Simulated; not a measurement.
Run report: GaH2ClO (charge +1), geometry relaxation

- system: GaH2ClO, charge +1, multiplicity 2
- method: B3LYP/def2-SVP, UKS

The geometry comes from this level: PBE0-D4/def2-TZVP. Figures and captions count atoms from 1; the log counts them from 0 in places.

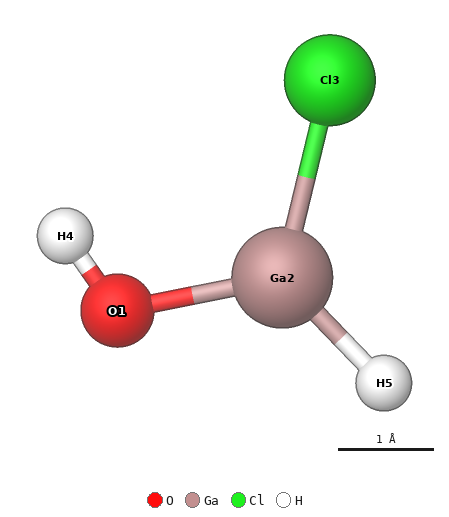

*The starting structure (ball-and-stick view, seen on its broad side; atoms are numbered from 1 in the order of the input). Sticks mark near contacts.*

Bond lengths as drawn: Cl–Ga 2.14 Å, Ga–H 1.54 Å, Ga–O 1.77 Å and H–O 0.96 Å.

Input file
```yaml
crystal:
  periodic: [false, false, false]
  atoms:
    - {symbol: O, position_ang: [-1.152400, 0.516000, -0.496900]}
    - {symbol: Ga, position_ang: [0.470000, 0.208100, 0.146200]}
    - {symbol: Cl, position_ang: [0.927500, -1.856600, 0.504600]}
    - {symbol: H, position_ang: [-1.672300, -0.281800, -0.622300]}
    - {symbol: H, position_ang: [1.477200, 1.340600, 0.426900]}
basis:
  gaussian:
    orbitals: def2-SVP
total_charge: 1
magnetization:
  spin_polarized: true
  initial_magnetization: 1
hamiltonian:
  xc: {name: B3LYP}
relax: {}
```

Run as:
```bash
dft run job.yaml --threads 1 --pin off --max-ram 3480MiB --events-out events.jsonl --progress --plain --runs-dir runs
```

Output
```
The last accepted step is kept in runs//last_step.txt (removed where the run ends without a failure and the disk answers)
Functional definition: B3LYP
  name "B3LYP"
  parameter a0 = 0.2
  parameter ax = 0.72
  parameter ac = 0.81
  exchange = (1 - a0 - ax)*slater_x + ax*b88_x + a0*exact_x
  correlation = (1 - ac)*vwn_rpa_c + ac*lyp_c
753 factors; integrals over basis functions are off by at most 3.2e-4 eV
mean field evaluation 1: about -66945.8322 eV, gradient 6.2e1 eV
mean field evaluation 2: about -66795.3943 eV, gradient 1.4e2 eV
mean field evaluation 4: about -66953.0125 eV, gradient 3.6e1 eV
mean field evaluation 8: about -66960.6808 eV, gradient 3.0e0 eV
mean field evaluation 16: about -66960.7496 eV, gradient 1.4e-1 eV
mean field evaluation 32: about -66960.7579 eV, gradient 7.5e-6 eV
mean field evaluation 64: about -66960.5828 eV, gradient 4.8e0 eV
mean field -66960.75792971 eV, -2460.7624662851 hartree, gradient 3.3e-6 eV, S^2 0.759695; 12 other end points of the search recorded, 0 dependent functions left out
the calculation of the forces begins
reference -66960.75814430 eV, -2460.7624741711 hartree; 29, 28 occupied and 45, 46 virtual orbitals, 753 factors
relax step   1: F+E_penalty+E_count = -66960.75792971 eV  Δ(F+E_penalty+E_count) = +0.000e0 eV  max|allowed force component| = 1.172e0 eV/Å  Δτ_max = 0.0000 Å  (313 SCF iters, accepted)
these checks for a lower state are left out or cut short: starts, cluster_reference, orbital_swaps, neighbouring_geometries, increment
753 factors; integrals over basis functions are off by at most 3.2e-4 eV
mean field -66960.90809287 eV, -2460.7679846793 hartree, gradient 6.3e-6 eV, S^2 0.760241; 0 other end points of the search recorded, 0 dependent functions left out
the calculation of the forces begins
reference -66960.90830846 eV, -2460.7679926020 hartree; 29, 28 occupied and 45, 46 virtual orbitals, 753 factors
relax step   2: F+E_penalty+E_count = -66960.90809287 eV  Δ(F+E_penalty+E_count) = -1.502e-1 eV  max|allowed force component| = 1.052e0 eV/Å  Δτ_max = 0.0700 Å  (60 SCF iters, accepted)
these checks for a lower state are left out or cut short: starts, cluster_reference, orbital_swaps, neighbouring_geometries, increment
753 factors; integrals over basis functions are off by at most 3.2e-4 eV
mean field evaluation 96: about -66960.9711 eV, gradient 4.9e-4 eV
mean field -66960.97107902 eV, -2460.7702993777 hartree, gradient 1.2e-5 eV, S^2 0.760661; 0 other end points of the search recorded, 0 dependent functions left out
the calculation of the forces begins
reference -66960.97129229 eV, -2460.7703072153 hartree; 29, 28 occupied and 45, 46 virtual orbitals, 753 factors
relax step   3: F+E_penalty+E_count = -66960.97107902 eV  Δ(F+E_penalty+E_count) = -6.299e-2 eV  max|allowed force component| = 2.288e0 eV/Å  Δτ_max = 0.1968 Å  (52 SCF iters, accepted)
these checks for a lower state are left out or cut short: starts, cluster_reference, orbital_swaps, neighbouring_geometries, increment
755 factors; integrals over basis functions are off by at most 3.0e-4 eV
mean field -66961.21189352 eV, -2460.7791491473 hartree, gradient 1.4e-5 eV, S^2 0.757626; 0 other end points of the search recorded, 0 dependent functions left out
the calculation of the forces begins
reference -66961.21210491 eV, -2460.7791569158 hartree; 29, 28 occupied and 45, 46 virtual orbitals, 755 factors
relax step   4: F+E_penalty+E_count = -66961.21189352 eV  Δ(F+E_penalty+E_count) = -2.408e-1 eV  max|allowed force component| = 1.647e0 eV/Å  Δτ_max = 0.1946 Å  (45 SCF iters, accepted)
these checks for a lower state are left out or cut short: starts, cluster_reference, orbital_swaps, neighbouring_geometries, increment
755 factors; integrals over basis functions are off by at most 3.4e-4 eV
mean field -66961.34014224 eV, -2460.7838622006 hartree, gradient 1.2e-5 eV, S^2 0.755860; 0 other end points of the search recorded, 0 dependent functions left out
the calculation of the forces begins
reference -66961.34035309 eV, -2460.7838699496 hartree; 29, 28 occupied and 45, 46 virtual orbitals, 755 factors
relax step   5: F+E_penalty+E_count = -66961.34014224 eV  Δ(F+E_penalty+E_count) = -1.282e-1 eV  max|allowed force component| = 5.143e-1 eV/Å  Δτ_max = 0.1609 Å  (42 SCF iters, accepted)
these checks for a lower state are left out or cut short: starts, cluster_reference, orbital_swaps, neighbouring_geometries, increment
755 factors; integrals over basis functions are off by at most 3.0e-4 eV
mean field -66961.35179710 eV, -2460.7842905090 hartree, gradient 1.2e-5 eV, S^2 0.755677; 0 other end points of the search recorded, 0 dependent functions left out
the calculation of the forces begins
reference -66961.35200703 eV, -2460.7842982238 hartree; 29, 28 occupied and 45, 46 virtual orbitals, 755 factors
relax step   6: F+E_penalty+E_count = -66961.35179710 eV  Δ(F+E_penalty+E_count) = -1.165e-2 eV  max|allowed force component| = 3.451e-1 eV/Å  Δτ_max = 0.0824 Å  (37 SCF iters, accepted)
these checks for a lower state are left out or cut short: starts, cluster_reference, orbital_swaps, neighbouring_geometries, increment
755 factors; integrals over basis functions are off by at most 3.2e-4 eV
mean field evaluation 128: about -66961.3558 eV, gradient 8.8e-5 eV
mean field -66961.35582125 eV, -2460.7844383939 hartree, gradient 6.0e-5 eV, S^2 0.755640; 0 other end points of the search recorded, 0 dependent functions left out
the calculation of the forces begins
reference -66961.35603090 eV, -2460.7844460982 hartree; 29, 28 occupied and 45, 46 virtual orbitals, 755 factors
relax step   7: F+E_penalty+E_count = -66961.35582125 eV  Δ(F+E_penalty+E_count) = -4.024e-3 eV  max|allowed force component| = 1.176e-1 eV/Å  Δτ_max = 0.0274 Å  (36 SCF iters, accepted)
these checks for a lower state are left out or cut short: starts, cluster_reference, orbital_swaps, neighbouring_geometries, increment
755 factors; integrals over basis functions are off by at most 3.4e-4 eV
mean field -66961.35809747 eV, -2460.7845220434 hartree, gradient 7.2e-5 eV, S^2 0.755689; 0 other end points of the search recorded, 0 dependent functions left out
the calculation of the forces begins
reference -66961.35830721 eV, -2460.7845297511 hartree; 29, 28 occupied and 45, 46 virtual orbitals, 755 factors
relax step   8: F+E_penalty+E_count = -66961.35809747 eV  Δ(F+E_penalty+E_count) = -2.276e-3 eV  max|allowed force component| = 1.214e-1 eV/Å  Δτ_max = 0.0290 Å  (31 SCF iters, accepted)
these checks for a lower state are left out or cut short: starts, cluster_reference, orbital_swaps, neighbouring_geometries, increment
755 factors; integrals over basis functions are off by at most 3.6e-4 eV
mean field -66961.35878490 eV, -2460.7845473060 hartree, gradient 7.0e-5 eV, S^2 0.755623; 0 other end points of the search recorded, 0 dependent functions left out
the calculation of the forces begins
reference -66961.35899439 eV, -2460.7845550045 hartree; 29, 28 occupied and 45, 46 virtual orbitals, 755 factors
relax step   9: F+E_penalty+E_count = -66961.35878490 eV  Δ(F+E_penalty+E_count) = -6.874e-4 eV  max|allowed force component| = 2.882e-2 eV/Å  Δτ_max = 0.0270 Å  (33 SCF iters, accepted)
these checks for a lower state are left out or cut short: starts, cluster_reference, orbital_swaps, neighbouring_geometries, increment
755 factors; integrals over basis functions are off by at most 3.5e-4 eV
mean field -66961.35895696 eV, -2460.7845536290 hartree, gradient 7.0e-5 eV, S^2 0.755652; 0 other end points of the search recorded, 0 dependent functions left out
the calculation of the forces begins
reference -66961.35916651 eV, -2460.7845613299 hartree; 29, 28 occupied and 45, 46 virtual orbitals, 755 factors
relax step  10: F+E_penalty+E_count = -66961.35895696 eV  Δ(F+E_penalty+E_count) = -1.721e-4 eV  max|allowed force component| = 1.344e-2 eV/Å  Δτ_max = 0.0074 Å  (34 SCF iters, accepted)
these checks for a lower state are left out or cut short: starts, cluster_reference, orbital_swaps, neighbouring_geometries, increment
755 factors; integrals over basis functions are off by at most 3.5e-4 eV
mean field -66961.35896285 eV, -2460.7845538454 hartree, gradient 1.6e-5 eV, S^2 0.755651; 0 other end points of the search recorded, 0 dependent functions left out
the calculation of the forces begins
reference -66961.35917240 eV, -2460.7845615463 hartree; 29, 28 occupied and 45, 46 virtual orbitals, 755 factors
relax step  11: F+E_penalty+E_count = -66961.35896285 eV  Δ(F+E_penalty+E_count) = -5.889e-6 eV  max|allowed force component| = 2.226e-3 eV/Å  Δτ_max = 0.0009 Å  (26 SCF iters, accepted)
755 factors; integrals over basis functions are off by at most 3.5e-4 eV
mean field evaluation 160: about -66961.3572 eV, gradient 4.7e-1 eV
```

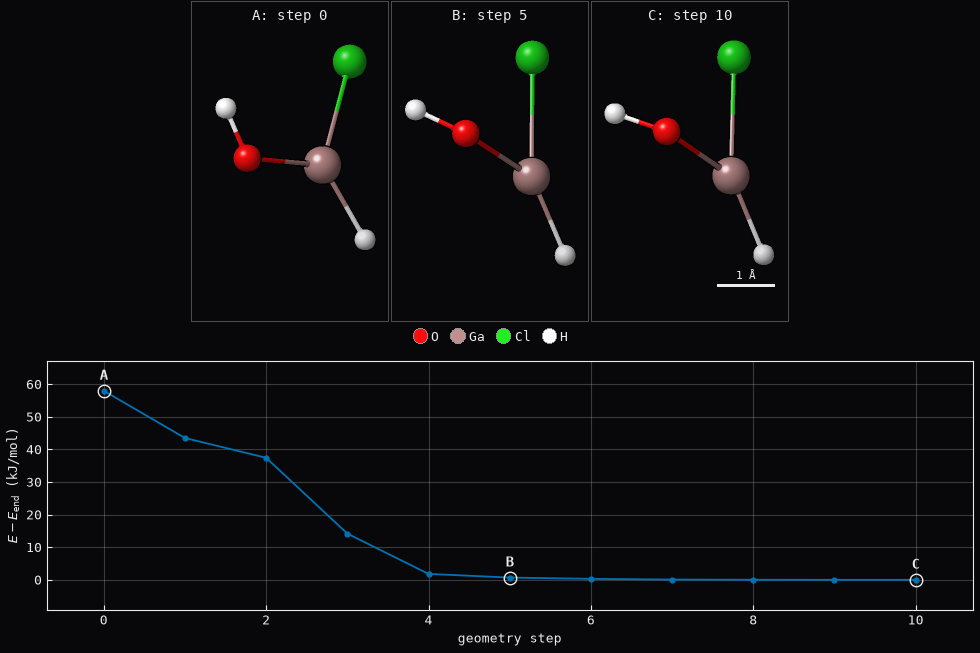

*Frames of the relaxation (ball-and-stick view, seen at a tilt) above the curves, on which the letters mark them (the first geometry is step 0 here and step 1 in the log).*

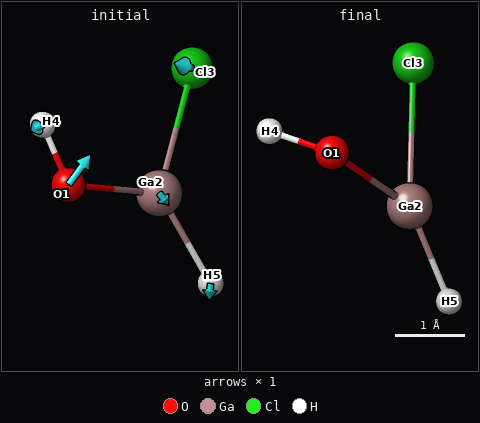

*Before (left) and after (right) the relaxation, at one scale (ball-and-stick view, seen at a tilt). The teal arrows give the displacements, at true length.*

The energy falls by 58.0 kJ/mol in 10 geometry steps. Largest force component: 1.2 eV/Å at the start, 0.0022 eV/Å at the end. O1 moves most after the best rigid fit: 0.58 Å. By element the largest moves are O 0.58 Å, Cl 0.43 Å, H 0.30 Å, Ga 0.25 Å. Distances before and after: O1–Ga2 1.772 → 1.871 Å, Ga2–Cl3 2.145 → 2.182 Å, O1–H4 0.960 → 0.982 Å, Ga2–H5 1.541 → 1.527 Å. Among the angles that change: O1–Ga2–Cl3 115.0° → 78.9°, Cl3–Ga2–H5 122.5° → 145.4°, O1–Ga2–H5 122.5° → 135.5°. (Atoms are counted from 1 in the order of the input.)

```
mean field -66961.35896285 eV, -2460.7845538454 hartree, gradient 1.6e-5 eV, S^2 0.755651; 3 other end points of the search recorded, 0 dependent functions left out
the calculation of the forces begins
reference -66961.35917240 eV, -2460.7845615463 hartree; 29, 28 occupied and 45, 46 virtual orbitals, 755 factors
Total energy: -66961.35917240 eV, -2460.7845615463 hartree
Atom 0 at    -0.918928     0.046527    -0.731722 Å, force    -0.002226    -0.000138    -0.000124 eV/Å
Atom 1 at     0.667301     0.354677     0.211590 Å, force     0.000686    -0.001743     0.001271 eV/Å
Atom 2 at     0.566493    -1.823963     0.262243 Å, force     0.000209     0.001814    -0.000086 eV/Å
Atom 3 at    -1.774022    -0.232422    -0.337884 Å, force     0.001360     0.000212    -0.000622 eV/Å
Atom 4 at     1.509155     1.581480     0.554273 Å, force    -0.000030    -0.000146    -0.000439 eV/Å
Dipole moment:    -0.204940     0.405046     0.205516 e Å
```

Trajectory as extended XYZ (Å, eV, eV/Å), 11 frames, from step=1 to step=11
```
5
Properties=species:S:1:pos:R:3:forces:R:3 step=1 energy=-66960.75793
O    -1.1524    0.5160   -0.4969   -0.4307   0.3066  -0.2434
Ga    0.4700    0.2081    0.1462    1.1717   1.0048   0.4952
Cl    0.9275   -1.8566    0.5046    0.0487  -0.8173   0.0525
H    -1.6723   -0.2818   -0.6223   -0.9319  -0.5567  -0.2978
H     1.4772    1.3406    0.4269    0.1422   0.0626  -0.0064
5
Properties=species:S:1:pos:R:3:forces:R:3 step=2 energy=-66960.90809
O    -1.1455    0.4773   -0.5421   -0.2970  -0.5447  -0.2018
Ga    0.4903    0.2592    0.1894    1.0524   0.8508   0.3522
Cl    0.8906   -1.8749    0.4752   -0.1760  -0.2963  -0.0855
H    -1.7158   -0.3146   -0.6033   -0.4203   0.1197  -0.0714
H     1.5303    1.3792    0.4392   -0.1591  -0.1294   0.0065
5
Properties=species:S:1:pos:R:3:forces:R:3 step=3 energy=-66960.97108
O    -1.0822    0.3518   -0.6799   -0.8536  -2.2883   0.9314
Ga    0.5615    0.3830    0.2740   -0.0486  -0.6612  -0.4324
Cl    0.7378   -1.8986    0.3752   -0.3453   1.1336  -0.1677
H    -1.7935   -0.3994   -0.4958    1.5658   1.9468  -0.4152
H     1.6263    1.4895    0.4850   -0.3184  -0.1310   0.0840
5
Properties=species:S:1:pos:R:3:forces:R:3 step=4 energy=-66961.21189
O    -0.9670    0.2076   -0.7416   -1.6473  -1.5986   0.9810
Ga    0.6123    0.3629    0.2308    0.4917   0.0419   0.0404
Cl    0.6106   -1.8546    0.3040   -0.1723   0.5421  -0.1247
H    -1.7675   -0.3430   -0.3673    1.6001   1.2924  -0.8862
H     1.5616    1.5534    0.5325   -0.2722  -0.2778  -0.0104
5
Properties=species:S:1:pos:R:3:forces:R:3 step=5 energy=-66961.34014
O    -0.9475    0.0568   -0.6890    0.5143   0.1326  -0.1287
Ga    0.6793    0.3581    0.2010   -0.1702  -0.1522   0.0620
Cl    0.6079   -1.8338    0.2815   -0.0572   0.2360  -0.0558
H    -1.8306   -0.2360   -0.3950   -0.1627  -0.0991   0.2162
H     1.5408    1.5812    0.5601   -0.1242  -0.1173  -0.0937
5
Properties=species:S:1:pos:R:3:forces:R:3 step=6 energy=-66961.35180
O    -0.9225    0.0757   -0.6978   -0.3451  -0.1189   0.0058
Ga    0.6791    0.3654    0.2144    0.0168   0.0510   0.0832
Cl    0.5347   -1.8119    0.2581    0.0631  -0.0267   0.0094
H    -1.7783   -0.2931   -0.3668    0.3210   0.1788  -0.0625
H     1.5369    1.5903    0.5506   -0.0559  -0.0842  -0.0359
5
Properties=species:S:1:pos:R:3:forces:R:3 step=7 energy=-66961.35582
O    -0.9261    0.0566   -0.7172   -0.1176  -0.0098  -0.0316
Ga    0.6586    0.3761    0.2099    0.0569   0.0219   0.0557
Cl    0.5509   -1.8046    0.2609    0.0263  -0.0579   0.0080
H    -1.7773   -0.2757   -0.3537    0.0949   0.0652  -0.0045
H     1.5439    1.5739    0.5587   -0.0605  -0.0194  -0.0276
5
Properties=species:S:1:pos:R:3:forces:R:3 step=8 energy=-66961.35810
O    -0.9201    0.0544   -0.7213   -0.1214  -0.0355  -0.0258
Ga    0.6591    0.3627    0.2159    0.0752  -0.0085   0.0325
Cl    0.5668   -1.8209    0.2622   -0.0031   0.0172   0.0008
H    -1.7785   -0.2470   -0.3492    0.0676   0.0293  -0.0106
H     1.5227    1.5771    0.5509   -0.0183  -0.0024   0.0032
5
Properties=species:S:1:pos:R:3:forces:R:3 step=9 energy=-66961.35879
O    -0.9152    0.0415   -0.7332   -0.0288   0.0041   0.0064
Ga    0.6669    0.3530    0.2152    0.0012  -0.0210  -0.0178
Cl    0.5669   -1.8266    0.2599    0.0034   0.0079   0.0083
H    -1.7727   -0.2247   -0.3352    0.0086  -0.0048  -0.0111
H     1.5041    1.5830    0.5517    0.0156   0.0138   0.0142
5
Properties=species:S:1:pos:R:3:forces:R:3 step=10 energy=-66961.35896
O    -0.9185    0.0462   -0.7320   -0.0134  -0.0035   0.0033
Ga    0.6670    0.3548    0.2116    0.0016  -0.0085   0.0009
Cl    0.5667   -1.8244    0.2622    0.0001   0.0070   0.0000
H    -1.7739   -0.2317   -0.3375    0.0092   0.0022  -0.0053
H     1.5087    1.5814    0.5542    0.0026   0.0028   0.0011
5
Properties=species:S:1:pos:R:3:forces:R:3 step=11 energy=-66961.35896
O    -0.9189    0.0465   -0.7317   -0.0022  -0.0001  -0.0001
Ga    0.6673    0.3547    0.2116    0.0007  -0.0017   0.0013
Cl    0.5665   -1.8240    0.2622    0.0002   0.0018  -0.0001
H    -1.7740   -0.2324   -0.3379    0.0014   0.0002  -0.0006
H     1.5092    1.5815    0.5543    0.0000  -0.0001  -0.0004
```

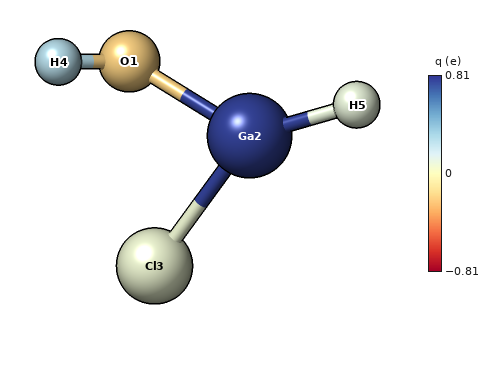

*Mulliken charges, as the colour of each atom (ball-and-stick view, seen at a tilt; atoms are numbered from 1 in the order of the input).*

By element: O −0.20, Ga +0.77, Cl +0.07 and H +0.09 to +0.27 e.

Results in brief

```json
{"quantity": "outcome", "value": "converged"}
{"quantity": "total energy", "value": "−2460.784562 hartree"}
{"quantity": "basis functions", "value": "74"}
{"quantity": "largest force", "value": "0.002 eV/Å"}
{"quantity": "⟨S²⟩", "value": "0.756"}
{"quantity": "SCF solution under orbital rotations", "value": "stable"}
{"quantity": "hardware", "value": "1 thread of Arm Neoverse V2, 128 GiB of memory available, shared host"}
{"quantity": "wall time", "value": "80 s"}
{"quantity": "peak memory", "value": "0.22 GiB"}
```
